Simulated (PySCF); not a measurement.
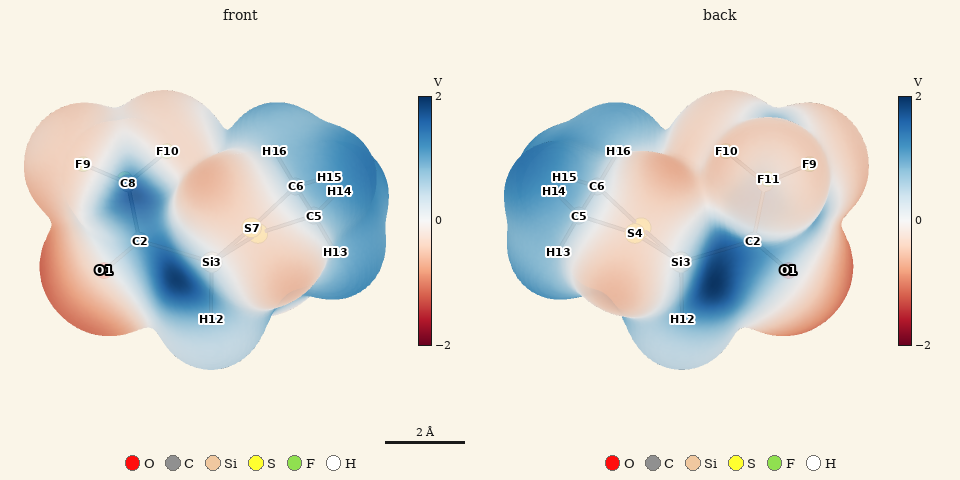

The picture shows: C₄H₅F₃OS₂Si (SMILES O=C([SiH]1SCCS1)C(F)(F)F). The molecular electrostatic potential painted on the density surface at 0.002 e/bohr³, seen from the front and from behind; red is negative and blue positive.

Geometry: GFN2-xTB.

Method: PBE0/pcSseg-1, SCF density, gas phase, non-relativistic in PySCF.

```xyz
16

O     2.9676   -0.9567   -0.9664
C     2.0971   -0.5272   -0.2653
Si    0.2496   -0.8950   -0.6154
S    -0.8382   -1.3594    1.1588
C    -2.2938   -0.3559    0.6846
C    -1.8658    0.9952    0.1670
S    -0.8126    0.8220   -1.3225
C     2.4426    0.3596    0.9534
F     3.5612    1.0646    0.8079
F     1.4485    1.2313    1.1985
F     2.5720   -0.3966    2.0518
H     0.2395   -1.9402   -1.6228
H    -2.8543   -0.9118   -0.0662
H    -2.8972   -0.2509    1.5853
H    -2.7286    1.5847   -0.1401
H    -1.2952    1.5451    0.9148
```

> Which sites attract a positive test charge, and which a negative one?

A positive charge is drawn to the negative regions and a negative charge to the positive ones. The most negative region (about −1.1 V, or −25 kcal/mol for a unit charge) lies over O1, the most positive (about +1.8 V, or +42 kcal/mol for a unit charge) over Si3. O1 is a likely acceptor of a hydrogen bond.

A run of the PBE0/pcSseg-1 NMR shielding calculation behind this (16 atoms in its input) took 69 s on one thread of Intel Xeon Platinum 8488C, with a peak memory of 1.1 GiB. The host was shared with other jobs, which can slow a run.
